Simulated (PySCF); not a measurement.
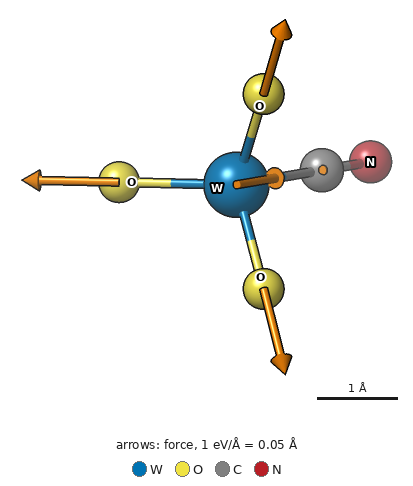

Starting geometry of WCNO3 (charge −1) with the computed forces as orange arrows. A ball-and-stick model, seen from a free direction.

Method: RKS PBE, W def2-SVP with ECP60, O def2-SVP, C def2-SVP, N def2-SVP; non-relativistic Hamiltonian with scalar-relativistic core potentials; density fitting in PySCF 2.14.0.

The input:
```
mol = gto.M(atom='''
W      0.10205    -0.10205     0.10205
O      0.97365     0.76955     0.97365
O     -0.76955    -0.97365     0.97365
O      0.97365    -0.97365    -0.76955
C     -1.08265     1.08265    -1.08265
N     -1.75815     1.75815    -1.75815''',
    basis={'W': 'def2-SVP', 'O': 'def2-SVP', 'C': 'def2-SVP', 'N': 'def2-SVP'},
    ecp={'W': 'def2-SVP'},
    charge=-1, spin=0)
mf = dft.RKS(mol, xc='PBE')
mf.grids.atom_grid = (50, 194)  # f atoms: at least (60, 302), unpruned
mf = mf.density_fit()  # W def2-universal-JKFIT, O def2-universal-JKFIT, C def2-universal-JKFIT, N def2-universal-JKFIT
mf.conv_tol = 1e-08; mf.max_cycle = 55
mf.kernel(dm0)
# quasi-Newton relaxation in Cartesian coordinates to a largest gradient under 0.00045 Eh/bohr, steps kept in the point group
```

Command:
```bash
OMP_NUM_THREADS=2 python run.py
```

Q: What follows when this structure is relaxed?

A: It isn't relaxed: the largest force vector, on O atoms, is 25.26 eV/Å. The final displacements follow the starting forces only in part (cosine between the two patterns 0.83). The energy falls by 752.7 kJ/mol in 7 geometry steps. Largest force component: 15 eV/Å at the start, 0.0059 eV/Å at the end. The largest moves after the best rigid fit, 0.26 Å, are those of O2, O3 and O4. Largest moves by element: O 0.26 Å, N 0.10 Å, C 0.09 Å, W 0.01 Å. Some distances before and after: W1–O2 1.510 → 1.761 Å, W1–C5 2.052 → 2.158 Å, C5–N6 1.170 → 1.178 Å.

Limits of the set-up: the basis has no diffuse functions, which an anion needs.

The PySCF run behind this (6 atoms in its input) took 63 s of wall time on 2 threads of Intel Xeon at 2.7 GHz. The host was shared with other jobs.
